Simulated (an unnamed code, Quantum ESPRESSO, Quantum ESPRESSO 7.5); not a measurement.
**Ballistic transmission: vacuum gap of 5.0 Å between two Au(111) faces**

How well does the junction conduct in the ballistic limit? It is: vacuum gap of 5.0 Å between two Au(111) faces.

Main program and level: Quantum ESPRESSO 7.5; plane-wave DFT, PBE, JTH PAW pseudopotentials (cross-check by the unnamed code with PAW datasets).

### Step 1. Starting point

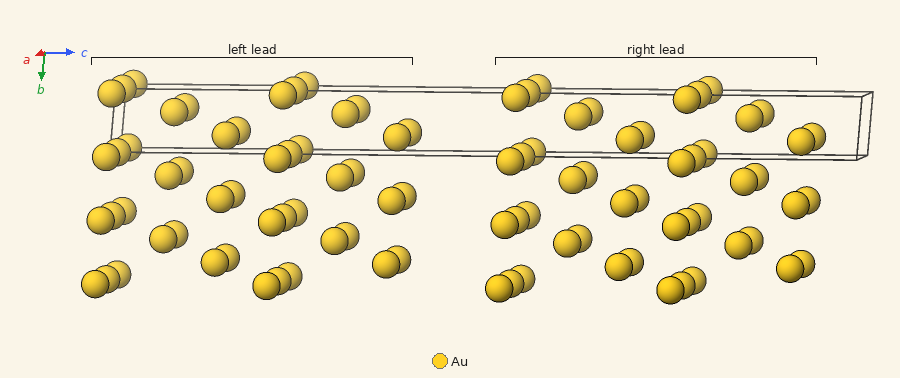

Start, viewed from the side, with the c axis across the page; gold yellow. 2×3×1 cells are drawn. Some periodic images of atoms are drawn too.

The cell holds 12 atoms: 12 Au. Its edges and angles: a = 2.949 Å, b = 2.949 Å, c = 31.483 Å, α = 90.0°, β = 90.0°, γ = 60.0°. It derives from Au. Regions: left lead, 6 atoms (6 Au); right lead, 6 atoms (6 Au). The structure is stacked along c, and the current runs across the ab planes.

### Step 2. SCF with pw.x

One periodic cell holds a stretch of lead, the junction and more lead; the atoms stay as built.

Contents of scf.in:

```
&control
  prefix = 'scf'
  outdir = './out'
  pseudo_dir = './pseudo'
  calculation = 'scf'
  tprnfor = .true.
/
&system
  ibrav = 0
  nat = 12
  ntyp = 1
  ecutwfc = 45
  ecutrho = 360
  occupations = 'smearing'
  smearing = 'mv'
  degauss = 0.01
/
&electrons
  conv_thr = 1e-07
  mixing_beta = 0.25
  electron_maxstep = 120
  mixing_mode = 'local-TF'
/
ATOMIC_SPECIES
  Au  196.9666  Au.GGA_PBE-JTH.UPF
CELL_PARAMETERS angstrom
  2.94863527754790 0.00000000000000 0.00000000000000
  1.47431763877395 2.55359305685146 0.00000000000000
  0.00000000000000 0.00000000000000 31.48305684772814
ATOMIC_POSITIONS crystal
  Au  0.000000000000 0.000000000000 0.000000000000
  Au  0.333333333000 0.333333333000 0.076471310717
  Au  0.666666667000 0.666666667000 0.152942621434
  Au  0.000000000000 0.000000000000 0.229413932151
  Au  0.333333333000 0.333333333000 0.305885242868
  Au  0.666666667000 0.666666667000 0.382356553585
  Au  0.000000000000 0.000000000000 0.541172135699
  Au  0.333333333000 0.333333333000 0.617643446415
  Au  0.666666667000 0.666666667000 0.694114757132
  Au  0.000000000000 0.000000000000 0.770586067849
  Au  0.333333333000 0.333333333000 0.847057378566
  Au  0.666666667000 0.666666667000 0.923528689283
K_POINTS automatic
  9 9 1 0 0 0
```

Started as:

```
> OMP_NUM_THREADS=1 mpirun -n 4 pw.x -nk 4 -in scf.in > scf.out
```

The log of the run:

```text
Program PWSCF v.7.5 starts
[citation notice left out]

     Parallel version (MPI & OpenMP), running on       4 processor cores
     Number of MPI processes:                 4
     Threads/MPI process:                     1

     MPI processes distributed on     1 nodes
[...]
Current dimensions of program PWSCF are:
     Max number of different atomic species (ntypx) = 10
     Max number of k-points (npk) =  40000
     Max angular momentum in pseudopotentials (lmaxx) =  4
     file Au.GGA_PBE-JTH.UPF: wavefunction(s)  6S 0S 6P 0P 5D 0D renormalized
     Message from routine setup:
     using ibrav=0 with symmetry is DISCOURAGED, use correct ibrav instead

     K-points division:     npool     =       4
     Subspace diagonalization in iterative solution of the eigenvalue problem:
     a serial algorithm will be used

     G-vector sticks info
     --------------------
     sticks:   dense  smooth     PW     G-vecs:    dense   smooth      PW
     Sum         769     379    121               184463    65229   11421

     Using Slab Decomposition

     bravais-lattice index     =            0
     lattice parameter (alat)  =       5.5721  a.u.
     unit-cell volume          =    1599.7283 (a.u.)^3
     number of atoms/cell      =           12
     number of atomic types    =            1
     number of electrons       =       132.00
     number of Kohn-Sham states=           79
     kinetic-energy cutoff     =      45.0000  Ry
     charge density cutoff     =     360.0000  Ry
     scf convergence threshold =      1.0E-07
     mixing beta               =       0.2500
     number of iterations used =            8  local-TF  mixing
     Exchange-correlation= SLA PW PBX PBC
                           (   1   4   3   4   0   0   0)

     celldm(1)=   5.572113  celldm(2)=   0.000000  celldm(3)=   0.000000
     celldm(4)=   0.000000  celldm(5)=   0.000000  celldm(6)=   0.000000

     crystal axes: (cart. coord. in units of alat)
               a(1) = (   1.000000   0.000000   0.000000 )
               a(2) = (   0.500000   0.866025   0.000000 )
               a(3) = (   0.000000   0.000000  10.677162 )

     reciprocal axes: (cart. coord. in units 2 pi/alat)
               b(1) = (  1.000000 -0.577350  0.000000 )
               b(2) = (  0.000000  1.154701  0.000000 )
               b(3) = (  0.000000  0.000000  0.093658 )

     PseudoPot. # 1 for Au read from file:
     ./pseudo/Au.GGA_PBE-JTH.UPF
     Pseudo is Projector augmented-wave + core cor, Zval = 11.0
     Generated using ATOMPAW code
     Shape of augmentation charge: SINC**2
     Using radial grid of 1127 points,  6 beta functions with:
                l(1) =   0
                l(2) =   0
                l(3) =   1
                l(4) =   1
                l(5) =   2
                l(6) =   2
     Q(r) pseudized with 0 coefficients

     atomic species   valence    mass     pseudopotential
     Au               11.00   196.96660     Au( 1.00)

      6 Sym. Ops. (no inversion) found

   Cartesian axes

     site n.     atom                  positions (alat units)
         1        Au     tau(   1) = (   0.0000000   0.0000000   0.0000000  )
         2        Au     tau(   2) = (   0.5000000   0.2886751   0.8164966  )
         3        Au     tau(   3) = (   1.0000000   0.5773503   1.6329932  )
         4        Au     tau(   4) = (   0.0000000   0.0000000   2.4494897  )
         5        Au     tau(   5) = (   0.5000000   0.2886751   3.2659863  )
         6        Au     tau(   6) = (   1.0000000   0.5773503   4.0824829  )
         7        Au     tau(   7) = (   0.0000000   0.0000000   5.7781826  )
         8        Au     tau(   8) = (   0.5000000   0.2886751   6.5946792  )
         9        Au     tau(   9) = (   1.0000000   0.5773503   7.4111758  )
        10        Au     tau(  10) = (   0.0000000   0.0000000   8.2276724  )
        11        Au     tau(  11) = (   0.5000000   0.2886751   9.0441689  )
        12        Au     tau(  12) = (   1.0000000   0.5773503   9.8606655  )

     number of k points=    12  Marzari-Vanderbilt smearing, width (Ry)=  0.0100
                       cart. coord. in units 2pi/alat
        k(    1) = (   0.0000000   0.0000000   0.0000000), wk =   0.0246914
        k(    2) = (   0.0000000   0.1283001   0.0000000), wk =   0.1481481
        k(    3) = (   0.0000000   0.2566001   0.0000000), wk =   0.1481481
        k(    4) = (   0.0000000   0.3849002   0.0000000), wk =   0.1481481
        k(    5) = (   0.0000000   0.5132002   0.0000000), wk =   0.1481481
        k(    6) = (   0.1111111   0.1924501   0.0000000), wk =   0.1481481
        k(    7) = (   0.1111111   0.3207501   0.0000000), wk =   0.2962963
        k(    8) = (   0.1111111   0.4490502   0.0000000), wk =   0.2962963
        k(    9) = (   0.1111111  -0.5773503   0.0000000), wk =   0.1481481
        k(   10) = (   0.2222222   0.3849002   0.0000000), wk =   0.1481481
        k(   11) = (   0.2222222  -0.6415003   0.0000000), wk =   0.2962963
        k(   12) = (   0.3333333  -0.5773503   0.0000000), wk =   0.0493827

     Dense  grid:   184463 G-vectors     FFT dimensions: (  36,  36, 360)

     Smooth grid:    65229 G-vectors     FFT dimensions: (  24,  24, 256)

     Estimated max dynamical RAM per process >     331.81 MB

     Estimated total dynamical RAM >       1.16 GB

     Initial potential from superposition of free atoms

     starting charge     131.9987, renormalised to     132.0000
     Starting wfcs are  216 randomized atomic wfcs
     Checking if some PAW data can be deallocated...

     total cpu time spent up to now is        5.0 secs

     per-process dynamical memory:   144.4 Mb

     Self-consistent Calculation

     iteration #  1     ecut=    45.00 Ry     beta= 0.25
     Davidson diagonalization with overlap
     ethr =  1.00E-02,  avg # of iterations =  2.7

     Threshold (ethr) on eigenvalues was too large:
     Diagonalizing with lowered threshold

     Davidson diagonalization with overlap
     ethr =  5.13E-04,  avg # of iterations =  4.9

     total cpu time spent up to now is       14.9 secs

     total energy              =   -9301.71902381 Ry
     estimated scf accuracy    <       0.76583336 Ry

     iteration #  2     ecut=    45.00 Ry     beta= 0.25
[...]
total energy              =   -9301.55089674 Ry
     estimated scf accuracy    <       0.45715162 Ry

     iteration #  3     ecut=    45.00 Ry     beta= 0.25
[...]
total energy              =   -9301.66578440 Ry
[...]
total energy              =   -9301.65279213 Ry
     estimated scf accuracy    <       0.00000272 Ry

     iteration # 15     ecut=    45.00 Ry     beta= 0.25
[...]
total energy              =   -9301.65277713 Ry
     estimated scf accuracy    <       0.00001056 Ry

     iteration # 16     ecut=    45.00 Ry     beta= 0.25
[...]
total energy              =   -9301.65278497 Ry
     estimated scf accuracy    <       0.00000151 Ry

     iteration # 17     ecut=    45.00 Ry     beta= 0.25
[...]
total energy              =   -9301.65278487 Ry
     estimated scf accuracy    <       0.00000027 Ry

     iteration # 18     ecut=    45.00 Ry     beta= 0.25
[...]
End of self-consistent calculation

          k = 0.0000 0.0000 0.0000 (  8065 PWs)   bands (ev):

     3.8301   4.0161   4.2957   4.6545   5.0574   5.4790   5.8302   6.0827
     6.1910   6.2178   6.4656   6.4772   8.4607   8.4643   8.5597   8.5752
     8.6041   8.6041   8.6421   8.6421   8.6442   8.6576   8.6576   8.7125
     8.7125   8.7295   8.7295   8.7733   8.7928   8.7928   8.8123   8.8123
     8.8549   8.8549   8.9087   8.9087   8.9203   8.9203   8.9553   9.2677
     9.2677   9.2678   9.2678   9.3520   9.8901   9.9447   9.9447   9.9481
     9.9481   9.9794   9.9794  10.0347  10.0347  10.1301  10.1301  10.2545
    10.2545  10.4096  10.4096  10.5924  10.5924  10.7686  10.7801  10.7801
    10.9454  10.9454  11.0899  11.0899  11.1050  11.1050  11.5338  12.7327
    13.2046  16.3632  17.2182  19.0239  19.4571  21.8961  22.0532

          k = 0.0000 0.1283 0.0000 (  8075 PWs)   bands (ev):

     4.1863   4.3682   4.6421   4.9945   5.3926   5.8128   6.1629   6.4038
     6.4927   6.5092   6.7765   6.7873   8.1764   8.2709   8.3062   8.3994
     8.4388   8.4548   8.5021   8.5215   8.5846   8.6371   8.7158   8.7676
     8.7795   8.8179   8.8268   8.8509   8.8532   8.8720   8.9087   8.9287
     8.9416   8.9623   8.9690   9.0204   9.0588   9.0614   9.1118   9.1295
     9.1600   9.2085   9.3292   9.4444   9.4485   9.6525   9.6804   9.6940
     9.8159   9.8330   9.9276   9.9515   9.9691  10.0779  10.0789  10.1685
    10.2380  10.2791  10.4134  10.4245  10.5236  10.6042  10.7631  10.7933
    10.9613  10.9952  11.1031  11.1202  11.3976  12.0211  12.6175  13.8036
    13.8970  16.4978  17.3624  19.2248  19.6581  22.1353  22.2451

          k = 0.0000 0.2566 0.0000 (  8128 PWs)   bands (ev):

     5.1442   5.3027   5.5393   5.8406   6.1806   6.5407   6.8326   6.9857
     7.0872   7.1998   7.4252   7.4282   7.6402   7.7817   7.9417   8.0742
     8.1372   8.1487   8.2308   8.2854   8.3504   8.4351   8.4549   8.6409
     8.7985   8.8250   8.8924   8.9152   8.9191   8.9449   8.9868   9.0216
     9.0516   9.0625   9.1359   9.1689   9.2231   9.3392   9.3682   9.4119
     9.4708   9.4761   9.5223   9.5434   9.6207   9.6593   9.6924   9.7205
     9.7684   9.8167   9.8914   9.9553  10.0156  10.1246  10.1649  10.2210
    10.3080  10.3884  10.4354  10.4798  10.6262  10.7450  10.8141  10.9911
    11.1306  11.1560  11.2492  11.7432  12.3454  13.1227  13.8154  14.9539
    15.6787  17.1880  17.9788  19.8021  20.3159  22.3895  22.6587

          k = 0.0000 0.3849 0.0000 (  8122 PWs)   bands (ev):

     6.0911   6.2229   6.4020   6.5758   6.6697   6.7574   6.8592   6.9767
     7.1032   7.1370   7.2288   7.2880   7.3890   7.5100   7.5709   7.6402
     7.8340   8.0647   8.2494   8.3909   8.5577   8.6867   8.7216   8.7559
     8.7883   8.8020   8.8983   8.9086   8.9582   9.0602   9.0670   9.1943
     9.2616   9.3227   9.3746   9.4878   9.6136   9.7230   9.8697   9.9432
    10.0711  10.1302  10.1929  10.2793  10.2828  10.4037  10.4113  10.4629
    10.4727  10.4951  10.5096  10.5420  10.5880  10.6210  10.6230  10.6902
    10.7211  10.7349  10.7698  10.8394  10.9256  10.9528  11.0466  11.1814
    11.2099  11.2555  11.9658  12.6567  13.4213  14.2680  14.9874  15.9001
    17.4384  18.1947  18.9700  19.1515  19.4145  19.6110  19.9930

          k = 0.0000 0.5132 0.0000 (  8166 PWs)   bands (ev):

     6.2680   6.4084   6.5507   6.6071   6.6522   6.7834   6.8245   6.8341
     6.9100   6.9431   6.9859   7.0645   7.1059   7.3118   7.4049   7.4366
     7.6369   7.9404   8.1890   8.3570   8.4768   8.5634   8.6494   8.6835
     8.7013   8.7688   8.9386   8.9467   9.1417   9.1724   9.3067   9.4340
     9.5334   9.7227   9.7587  10.0146  10.0236  10.2254  10.3273  10.5044
    10.6045  10.6765  10.8265  10.9093  10.9639  10.9728  10.9871  11.0028
    11.0183  11.0225  11.0512  11.0873  11.1193  11.1539  11.2019  11.2038
    11.2649  11.2940  11.5256  11.5258  11.7916  12.1404  12.4326  12.6071
    12.7105  12.9447  13.4193  14.0584  14.8013  15.3477  15.5379  15.6215
    15.8777  16.1902  16.5692  16.7991  17.2155  17.5833  17.9638

          k = 0.1111 0.1925 0.0000 (  8096 PWs)   bands (ev):

     4.8553   5.0242   5.2781   5.6055   5.9793   6.3834   6.7286   6.9498
     7.0037   7.0069   7.2966   7.3056   7.9332   7.9411   8.0796   8.0854
     8.1552   8.2251   8.2423   8.2494   8.3329   8.3527   8.4734   8.4893
     8.6335   8.7375   8.7780   8.8827   8.9385   8.9483   8.9775   8.9932
     9.0128   9.0849   9.0960   9.1192   9.1656   9.2156   9.2693   9.3436
     9.3480   9.4216   9.4948   9.5240   9.5696   9.6780   9.6897   9.6983
     9.7095   9.7984   9.8077   9.8135  10.0238  10.1143  10.1301  10.1883
    10.2561  10.3557  10.3898  10.4840  10.5772  10.6757  10.8465  10.8973
    10.9947  11.0148  11.1750  11.6421  12.0934  12.8551  13.5215  14.7141
    15.1635  16.9458  17.7288  19.6526  20.0667  22.5477  22.5544

[...]
the Fermi energy is    13.0493 ev

!    total energy              =   -9301.65278497 Ry
     total all-electron energy =     -9301.652785 Ry
     estimated scf accuracy    <       0.00000006 Ry
     smearing contrib. (-TS)   =      -0.00031481 Ry
     internal energy E=F+TS    =   -9301.65247016 Ry

     The total energy is F=E-TS. E is the sum of the following terms:
     one-electron contribution =    -437.54120885 Ry
     hartree contribution      =     374.01280465 Ry
     xc contribution           =    -133.57864868 Ry
     ewald contribution        =    -549.53124586 Ry
     one-center paw contrib.   =   -8555.01417143 Ry

     convergence has been achieved in  18 iterations

     Forces acting on atoms (cartesian axes, Ry/au):

     atom    1 type  1   force =     0.00000000    0.00000000    0.00274071
     atom    2 type  1   force =     0.00000000    0.00000000   -0.00230356
     atom    3 type  1   force =     0.00000000    0.00000000    0.00224578
     atom    4 type  1   force =     0.00000000    0.00000000    0.00043463
     atom    5 type  1   force =     0.00000000    0.00000000   -0.00124727
     atom    6 type  1   force =     0.00000000    0.00000000   -0.00022643
     atom    7 type  1   force =     0.00000000    0.00000000    0.00052845
     atom    8 type  1   force =     0.00000000    0.00000000    0.00138972
     atom    9 type  1   force =     0.00000000    0.00000000   -0.00043497
     atom   10 type  1   force =     0.00000000    0.00000000   -0.00240549
     atom   11 type  1   force =     0.00000000    0.00000000    0.00199902
     atom   12 type  1   force =     0.00000000    0.00000000   -0.00272059

     Total force =     0.006264     Total SCF correction =     0.001339
     SCF correction compared to forces is large: reduce conv_thr to get better values

[...]
=------------------------------------------------------------------------------=
   JOB DONE.
=------------------------------------------------------------------------------=
```

It took 2.4 min on 4 MPI ranks of Arm Neoverse V2, shared host; peak memory 1.3 GiB.

Numbers from this step:

```
free energy  : -126555.4333 eV
Fermi energy : 13.05 eV
```

The program's own clock; routines nest. Time by routine:

```csv
routine,wall time (s),calls
PWSCF,145.2,1
electrons,139.1,1
c_bands,114.3,19
cegterg,102.4,57
h_psi,56.42,371
fftw,35.88,40349
vloc_psi,35.2,371
calbec,13.49,440
sum_band,10.68,19
add_vuspsi,10.44,371
s_psi,10.41,371
h_psi:calbec,10.39,371
PAW_pot,7.19,19
init_run,4.89,1
```

The run needed 18 iterations to bring the estimated error under 1e-07 Ry; the largest force on any atom, held or free, is 0.07 eV/Å.

(Part 1 of 3 ends here.)

[Logs are printed without paths, hosts, clocks, repeated set-up lines and the standing remarks that a program may print on its own settings, such as how far it seeks lower states.]

[Hosts, paths, dates, database ids (printed as entryN), source tags and the programs' standing remarks are cut or masked in the printed files.]

[Maps of the electrostatic potential energy from the unnamed code leave out the sawtooth potential of an applied field or a dipole correction, so their vacuum need not be flat; planar profiles and work functions include it.]
